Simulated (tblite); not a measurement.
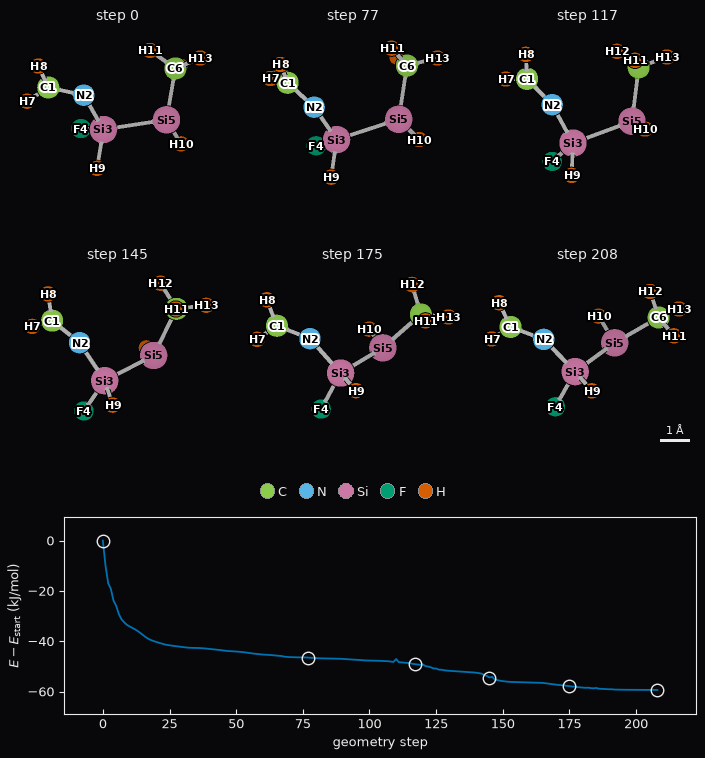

Frames of a relaxation of C2H7FNSi2 (multiplicity 2), marked on the history of the run. Style: ball-and-stick. Shown at a tilt.

Method: tblite, GFN2-xTB geometry optimisation, gas phase. 

> Describe the path.

The atom that moves furthest after the best rigid fit is H10 (3.08 Å). Largest moves by element: H 3.08 Å, F 1.69 Å, Si 1.38 Å, C 0.60 Å, N 0.41 Å. Among the contacts that change: N2–Si3 1.777 → 1.699 Å, Si3–F4 1.696 → 1.631 Å, Si3–Si5 2.222 → 2.286 Å, Si5–C6 1.862 → 1.904 Å. Bond angles that change, for instance: C1–N2–Si3 122.5° → 136.7°, Si5–Si3–H9 108.4° → 119.8°, F4–Si3–Si5 111.9° → 103.5°. Among other motions, groups turn about Si3–Si5 by about 130°, N2–Si3 by about 65°, Si5–C6 by about 40°. After 208 geometry steps the energy has fallen by 59.4 kJ/mol. Cost: 1.4 s on 1 thread of Arm Neoverse V1, on a shared host. From step 0 to 77: H7 moves most (0.94 Å), energy −46.5 kJ/mol. From step 77 to 117: H12 moves most (0.87 Å), energy −2.62 kJ/mol. From step 117 to 145: H10 moves most (1.23 Å), energy −5.30 kJ/mol. From step 145 to 175: H atoms move most (0.69 Å), energy −3.44 kJ/mol. From step 175 to 208: H11 moves most (0.65 Å), energy −1.50 kJ/mol.

```
step  E − E(0), kJ/mol
   0              0.00
   1             -9.97
   2            -16.94
   3            -19.19
   4            -23.84
   5            -25.91
   6            -29.21
   7            -31.30
   8            -32.48
   9            -33.44
  10            -34.10
  20            -40.26
  31            -42.45
  41            -43.13
  52            -44.25
  62            -45.41
  73            -46.39
  83            -46.81
  93            -47.24
 104            -47.78
 114            -48.58
 125            -50.83
 135            -52.05
 145            -54.41
 156            -56.26
 166            -56.70
 177            -58.03
 187            -58.92
 198            -59.30
 208            -59.35
```
